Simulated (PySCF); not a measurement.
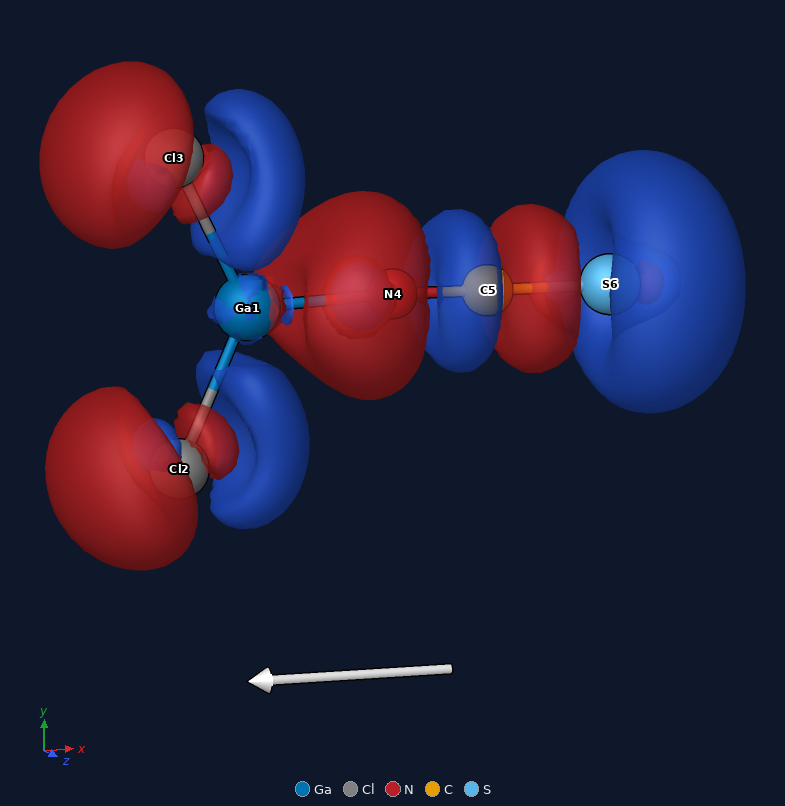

Figure 1: GaCl2(NCS) (CCl₂GaNS). Change of the electron density in a uniform field of 0.51 V/Å along −x (arrow), surfaces at ±0.004 e/Å³ (blue: gain, red: loss).

Method: PBE0/def2-SVPD; geometry: GFN2-xTB; program: PySCF. No frequency check shows the geometry to be a minimum. GFN2-xTB bond lengths at metals and heavier atoms can be off by up to 0.1 Å and shapes distorted, which carries into these values.

What dipole is induced, and what polarisability does it imply?

Answer. The induced dipole is 3.58 D (along the field); α along this axis, from the fields in both directions, is 144 bohr³ (21.4 Å³).

Which atoms gain and lose the most charge?

Answer. Electrons gather most on S6 (Hirshfeld charge changes by −0.112 e) and leave Cl3 most (+0.035 e); 0.224 electrons are displaced in all.

Run time: the PySCF run behind this (6 atoms in its input) took 68 s of wall time on one thread of Arm Neoverse V1. The host was shared, so the time is rough.
